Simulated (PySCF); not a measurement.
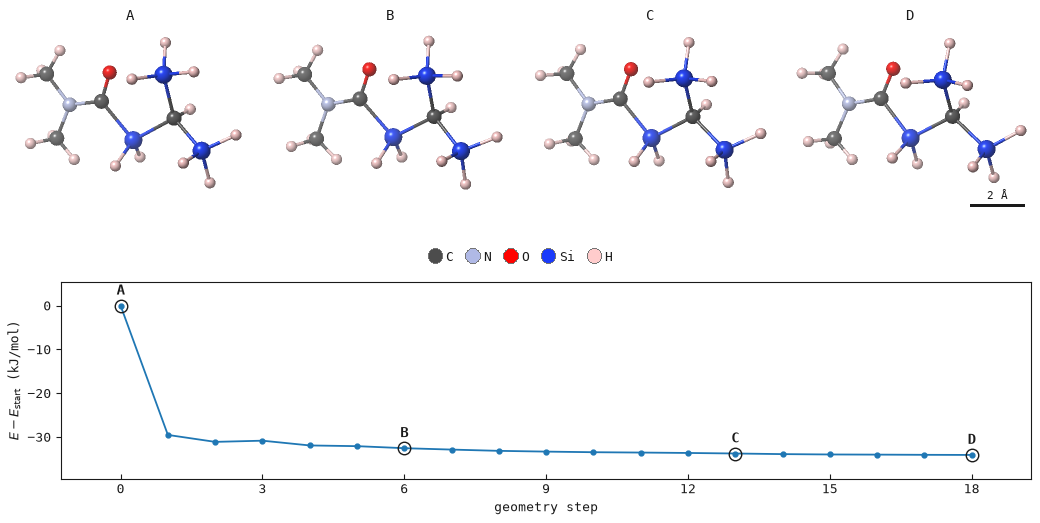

Frames of a relaxation of C4H15NOSi3, marked on the history of the run. The picture is a ball-and-stick view, seen at a tilt.

The start comes from GFN2-xTB. Its atoms were then displaced at random by about 0.01 Å.

Computed with PBE0-D3(BJ)/def2-SVP geometry optimisation, gas phase (PySCF). 

> Describe the path.

The energy falls by 34.1 kJ/mol in 18 geometry steps. An H atom moves most after the best rigid fit: 0.81 Å. By element the largest moves are H 0.81 Å, O 0.45 Å, Si 0.39 Å, C 0.31 Å, N 0.10 Å. Among the contacts that change: O–Si 2.517 → 2.937 Å, H–Si 1.426 → 1.495 Å, C–H 1.050 → 1.098 Å, C–Si 1.896 → 1.937 Å. Bond angles that change, for instance: H–Si–H 117.8° → 111.4°, C–Si–H 102.8° → 107.5°, C–Si–H 106.7° → 110.1°. Among other motions, groups turn about C–Si by about 25°, C–Si by about 25°. From step 0 to 6: H atoms move most (0.28 Å), energy −32.5 kJ/mol. From step 6 to 13: an H atom moves most (0.38 Å), energy −1.21 kJ/mol. From step 13 to 18: an H atom moves most (0.39 Å), energy −0.33 kJ/mol.

Cost: the PBE0-D3(BJ)/def2-SVP geometry optimisation behind this (24 atoms in its input) took 9.3 min of wall time on one thread of Arm Neoverse V1, with a peak memory of 1.1 GiB. The host was shared with other jobs.
